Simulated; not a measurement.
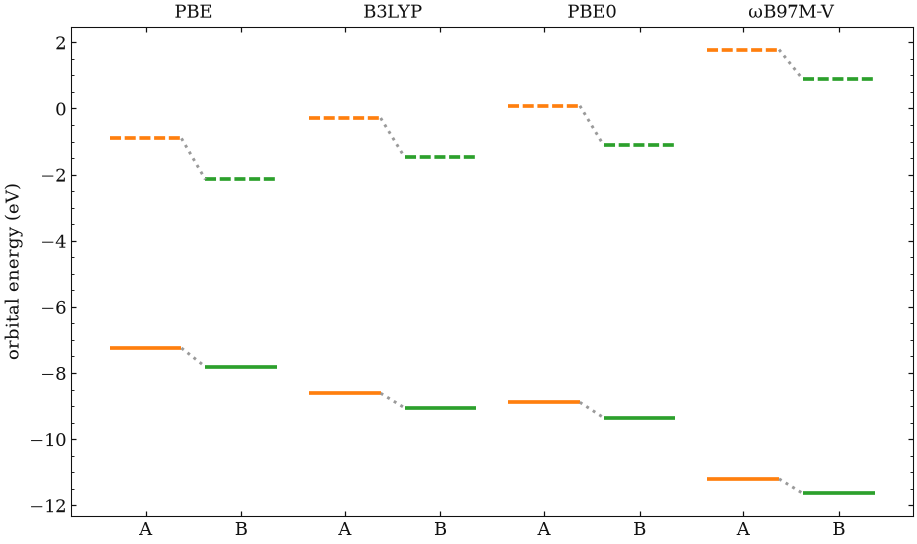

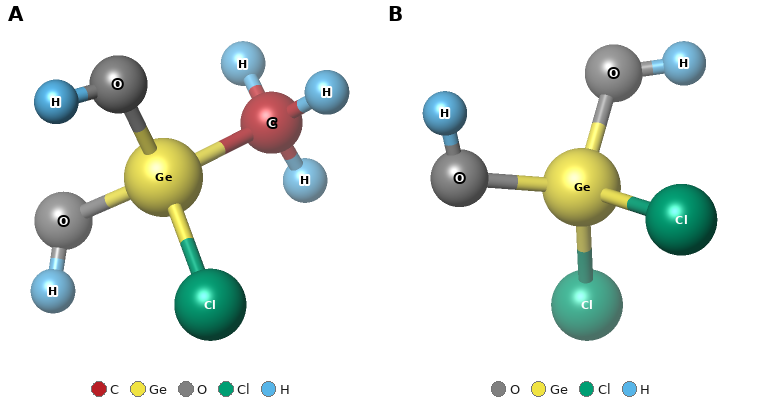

One change: A, CH₅ClGeO₂ (SMILES [CH3][Ge]([OH])([OH])[Cl]), becomes B, GeH₂O₂Cl₂ (SMILES [OH][Ge]([OH])([Cl])[Cl]). CH₃ on Ge is replaced by Cl. HOMO (solid) and LUMO (dashed) computed in def2-TZVPP at PBE0-D4/def2-TZVP geometries, both minima by their frequencies, gas phase. Empty levels above zero depend strongly on the basis.

### What does the change do to HOMO and LUMO?

PBE: the HOMO falls by 0.57 eV, the LUMO falls by 1.24 eV, and the separation goes from 6.34 to 5.67 eV. B3LYP: the HOMO falls by 0.44 eV, the LUMO falls by 1.18 eV, and the separation goes from 8.32 to 7.58 eV. PBE0: the HOMO falls by 0.47 eV, the LUMO falls by 1.20 eV, and the separation goes from 8.97 to 8.23 eV. ωB97M-V: the HOMO falls by 0.44 eV, the LUMO falls by 0.90 eV, and the separation goes from 12.98 to 12.52 eV.

### Do the functionals agree on the effect?

They agree on the direction for both levels; the HOMO shift lies between −0.57 and −0.44 eV and the LUMO shift between −1.24 and −0.90 eV, while the separations themselves differ by up to 6.9 eV between functionals.
